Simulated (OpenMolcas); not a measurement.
**triplet BH3, step by step**

We compute the energy (UHF/6-31G), then the energy (CASSCF(2,2)/6-31G), then a single-point energy (CASPT2(2,2)/6-31G), then a single-point energy (SC-NEVPT2(2,2)/6-31G), then the energy (MRCI(2,2)/6-31G) of triplet BH3. 

Program for the calculation: OpenMolcas 26.06.

## (1) The structure to begin with

The species is BH3 (4 atoms), meant as a triplet with charge 0. SMILES of the parent species: `B`. The shape is that of a PBE0-D4/def2-TZVP optimisation. That shape belongs to the parent species and isn't relaxed for this state.

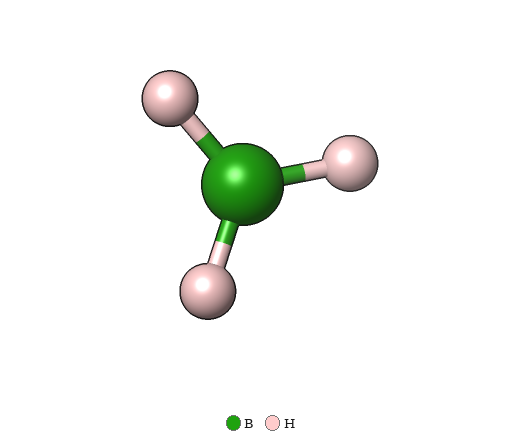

Viewed from a chosen angle; boron green, hydrogen pink.

## (2) The energy at UHF/6-31G (run 1)

input.xyz

```xyz
4

B      0.013900    -0.015100    -0.005100
H      0.982200     0.381700     0.568800
H     -0.276200    -1.171800     0.043000
H     -0.664400     0.744900    -0.626900
```

step1.input

```
* BH3 Hartree-Fock
&GATEWAY
BasLib=$CurrDir
Coord=input.xyz
Basis=6-31G
Group=NoSym
&SEWARD
&SCF
UHF
Spin=3
Scramble=0.25
PrOrbitals=1 1
```

The basis set 6-31G is read from a file made from the Basis Set Exchange's data (not shown).

On the command line:

```
$ export MOLCAS_MEM=1860
$ pymolcas step1.input > step1.log
```

Output:

```text
--- Start Module: gateway ---
[...]
--- Stop Module: gateway /rc=_RC_ALL_IS_WELL_ ---
--- Start Module: seward ---
[...]
      Basis functions           15
--- Stop Module: seward /rc=_RC_ALL_IS_WELL_ ---
--- Start Module: scf ---
[...]
       Convergence after  22 Iterations
[...]
::    Total SCF energy                                -26.1749958598
[...]
      Total spin, S                                     1.0026183736
[...]
      Total electronic charge=    8.000000
      Total            charge=   -0.000000
[...]
      Dipole Moment (debye):
      Origin of the operator (angstrom)=    0.0139   -0.0151   -0.0051
                   X= -3.8707E-01               Y= -1.5429E+00               Z=  6.4281E-02           Total=  1.5920E+00
      Quadrupole Moment (debye*angstrom):
[...]
--- Stop Module: scf /rc=_RC_ALL_IS_WELL_ ---
[...]
```

It took 1.9 s on 1 thread of Arm Neoverse V1, shared host; peak memory 0.37 GiB.

## (3) The energy at CASSCF(2,2)/6-31G (run 2)

input.xyz is that of step 2.

step2.inp

```
* BH3 CASSCF
&GATEWAY
BasLib = $CurrDir
Coord = input.xyz
Basis = 6-31G
Group = NoSym
&SEWARD
&RASSCF
FileOrb = $CurrDir/step1.UnaOrb
Spin = 3
Nactel = 2 0 0
Inactive = 3
Ras2 = 2
OrbListing = Nothing
OrbAppear = Compact
```

The basis set 6-31G is read from a file made from the Basis Set Exchange's data (not shown).

On the command line:

```
$ export MOLCAS_MEM=1860
$ pymolcas step2.inp > step2.log
```

Output:

```text
--- Start Module: gateway ---
[...]
--- Stop Module: gateway /rc=_RC_ALL_IS_WELL_ ---
--- Start Module: seward ---
[...]
      Basis functions           15
--- Stop Module: seward /rc=_RC_ALL_IS_WELL_ ---
--- Start Module: rasscf ---
[...]
      Number of active orbitals                  2
[...]
      Spin quantum number                      1.0
[...]
      Active orbitals                            2
[...]
      Number of CSFs                             1
[...]
      Number of root(s) required                 1
[...]
      Convergence after 10 iterations
[...]
      printout of CI-coefficients larger than  0.05 for root  1
      energy=     -26.172202
      conf/sym  11     Coeff  Weight
             1  uu   1.00000 1.00000
      Natural orbitals and occupation numbers for root  1
      sym 1:   1.000000   1.000000
      ************************************************************************************************************************
      *                                                    Final results                                                     *
[...]
::    RASSCF root number  1 Total energy:    -26.17220165
[...]
      Total electronic charge=    8.000000
      Total            charge=   -0.000000
[...]
      Dipole Moment (debye):
      Origin of the operator (angstrom)=    0.0139   -0.0151   -0.0051
                   X= -4.0437E-01               Y= -1.6118E+00               Z=  6.7135E-02           Total=  1.6631E+00
      Quadrupole Moment (debye*angstrom):
[...]
--- Stop Module: rasscf /rc=_RC_ALL_IS_WELL_ ---
[...]
```

Wall time 1.7 s (1 thread of Arm Neoverse V1, shared host); peak memory 0.37 GiB.

## (4) A single-point energy at CASPT2(2,2)/6-31G (run 3)

input.xyz is that of step 3.

step3.input

```
&GATEWAY
BasLib
$CurrDir
Coord
input.xyz
Basis
6-31G
Group
NoSym
&SEWARD
&RASSCF
FileOrb
$CurrDir/step2.RasOrb
Spin
3
Nactel
2 0 0
Inactive
3
Ras2
2
OrbListing
Nothing
OrbAppear
Compact
&CASPT2
Imaginary
0.1
Frozen
1
```

The basis set 6-31G is read from a file made from the Basis Set Exchange's data (not shown).

On the command line:

```
$ export MOLCAS_MEM=1860
$ pymolcas step3.input > step3.log
```

Output:

```text
--- Start Module: gateway ---
[...]
--- Stop Module: gateway /rc=_RC_ALL_IS_WELL_ ---
[...]
      Basis functions           15
[...]
--- Start Module: rasscf ---
[...]
      Number of active orbitals                  2
[...]
      Spin quantum number                      1.0
[...]
      Active orbitals                            2
[...]
      Number of CSFs                             1
[...]
      Number of root(s) required                 1
[...]
      Convergence after  4 iterations
[...]
      printout of CI-coefficients larger than  0.05 for root  1
      energy=     -26.172202
      conf/sym  11     Coeff  Weight
             1  uu   1.00000 1.00000
      Natural orbitals and occupation numbers for root  1
      sym 1:   1.000000   1.000000
      ************************************************************************************************************************
      *                                                    Final results                                                     *
[...]
::    RASSCF root number  1 Total energy:    -26.17220165
[...]
      Total electronic charge=    8.000000
      Total            charge=   -0.000000
[...]
      Dipole Moment (debye):
      Origin of the operator (angstrom)=    0.0139   -0.0151   -0.0051
                   X= -4.0438E-01               Y= -1.6118E+00               Z=  6.7139E-02           Total=  1.6631E+00
      Quadrupole Moment (debye*angstrom):
[...]
--- Stop Module: rasscf /rc=_RC_ALL_IS_WELL_ ---
--- Start Module: caspt2 ---
[...]
      E2 (Variational):          -0.0521169754
      Total energy:             -26.2243186261
[...]
      Reference weight:           0.97585
[...]
::    CASPT2 Root  1     Total energy:    -26.22431863
[...]
--- Stop Module: caspt2 /rc=_RC_ALL_IS_WELL_ ---
[...]
```

It took 1.7 s on 1 thread of Arm Neoverse V1, shared host; peak memory 0.37 GiB.

## (5) A single-point energy at SC-NEVPT2(2,2)/6-31G (run 4)

input.xyz is that of step 4.

step4.input

```
* BH3 NEVPT2
>>> EXPORT MOLCAS_PRINT=2
&GATEWAY
BasLib
$CurrDir
Coord
input.xyz
Basis
6-31G
Group
NoSym
&SEWARD
&RASSCF
FileOrb
$CurrDir/step2.RasOrb
Spin
3
Nactel
2 0 0
Inactive
3
Ras2
2
OrbListing
Nothing
OrbAppear
Compact
&CASPT2
SC-NEVPT2
Frozen
1
```

The basis set 6-31G is read from a file made from the Basis Set Exchange's data (not shown).

On the command line:

```
$ export MOLCAS_MEM=1860
$ pymolcas step4.input > step4.log
```

Output:

```text
--- Start Module: gateway ---

                                              &GATEWAY

                       available to each process: 1.9 GB of memory, 1 thread

 Basis Set     1 Label: B.6-31G
 Basis set is read from library:.
 basistype.tbl is not found

 Basis Set     2 Label: H.6-31G
 Basis set is read from library:.
 basistype.tbl is not found

++    Symmetry information:
      ---------------------

                    Character Table for C1

[... 209 lines left out ...]
      Note: transformation to natural orbitals
[... 7 lines left out ...]
      Natural orbitals and occupation numbers for root  1
[... 20 lines left out ...]
      Final state energy(ies):
[... 60 lines left out ...]
      Natural orbitals for root   1 are written to the RASORB.1 file
[... 75 lines left out ...]
 Compute H0 matrices for state    1
[... 14 lines left out ...]
--- Stop Module: caspt2 /rc=-6 ---

.########################.
.# Non-zero return code #.
.########################.

    Timing: Wall=1.46 User=1.12 System=0.34
```

Run time: 1.7 s. Hardware: 1 thread of Arm Neoverse V1, shared host; peak memory 0.37 GiB.

The program stopped with an error.

## (6) A single-point energy at MRCI(2,2)/6-31G (run 5)

input.xyz is that of step 5.

step5.inp

```
>>> EXPORT MOLCAS_PRINT=2
&gateway
baslib = $CurrDir
coord = input.xyz
basis = 6-31G
group = NoSym
&seward
&rasscf
fileorb = $CurrDir/step2.RasOrb
spin = 3
nactel = 2 0 0
inactive = 3
ras2 = 2
orblisting = Nothing
orbappear = Compact
&motra
lumorb
frozen = 1
&guga
electrons = 6
spin = 3
inactive = 2
active = 2
ciall = 1
&mrci
sdci
```

The basis set 6-31G is read from a file made from the Basis Set Exchange's data (not shown).

On the command line:

```
$ export MOLCAS_MEM=1860
$ pymolcas step5.inp > step5.log
```

Output:

```text
--- Start Module: gateway ---
[...]
--- Stop Module: gateway /rc=_RC_ALL_IS_WELL_ ---
[...]
      Basis functions           15
[...]
      Number of active orbitals                  2
[...]
      Spin quantum number                      1.0
[...]
      Active orbitals                            2
[...]
      Number of CSFs                             1
[...]
      Number of root(s) required                 1
[...]
      Convergence after  4 iterations
[...]
      printout of CI-coefficients larger than  0.05 for root  1
      energy=     -26.172202
      conf/sym  11     Coeff  Weight
             1  uu   1.00000 1.00000
      Natural orbitals and occupation numbers for root  1
      sym 1:   1.000000   1.000000
      ************************************************************************************************************************
      *                                                    Final results                                                     *
[...]
::    RASSCF root number  1 Total energy:    -26.17220165
[...]
      Dipole Moment (debye):
      Origin of the operator (angstrom)=    0.0139   -0.0151   -0.0051
                   X= -4.0438E-01               Y= -1.6118E+00               Z=  6.7139E-02           Total=  1.6631E+00
      Quadrupole Moment (debye*angstrom):
[...]
--- Start Module: guga ---
[...]
--- Stop Module: guga /rc=_RC_ALL_IS_WELL_ ---
--- Start Module: mrci ---
[...]
       (But an ACPF correction will be computed)
       USE THE DEFAULT ACPF G-VALUE GFAC=  0.33333333333333331
[...]
                      CI ENERGY:   -26.24308417
[...]
                ACPF CORRECTION:    -0.00281995
[...]
      Total electronic charge=    8.000000
      Total            charge=   -0.000000
[...]
     ACPF CORRECTION:     -0.00281995
[...]
  CI State   1     Total energy:    -26.24308417     QDav:     -0.00431578     QACPF:     -0.00281995
[...]
```

It took 1.7 s on 1 thread of Arm Neoverse V1, shared host; peak memory 0.37 GiB.

## (7) Results

```
                                                quantity                value
                          run 1, UHF/6-31G: total energy         -26.17500 Eh
                         run 1, UHF/6-31G: dipole moment               1.59 D
    run 1, UHF/6-31G: HOMO energy (highest over α and β)             -7.85 eV
     run 1, UHF/6-31G: LUMO energy (lowest over α and β)             -2.84 eV
                                  run 1, UHF/6-31G: ⟨S²⟩                2.008
                  run 2, CASSCF(2,2)/6-31G: total energy         -26.17220 Eh
run 2, CASSCF(2,2)/6-31G: dipole moment (CASSCF density)               1.66 D
                  run 3, CASPT2(2,2)/6-31G: total energy         -26.22432 Eh
run 3, CASPT2(2,2)/6-31G: dipole moment (CASSCF density)               1.66 D
                    run 5, MRCI(2,2)/6-31G: total energy         -26.24308 Eh
  run 5, MRCI(2,2)/6-31G: dipole moment (CASSCF density)               1.66 D
                             run 4, SC-NEVPT2(2,2)/6-31G  no result (crashed)
```

Mulliken charges (run 3, CASPT2(2,2)/6-31G) of the CASSCF density run from -0.29 on B1 to +0.25 on H3. 1 of the 5 runs did not end normally.
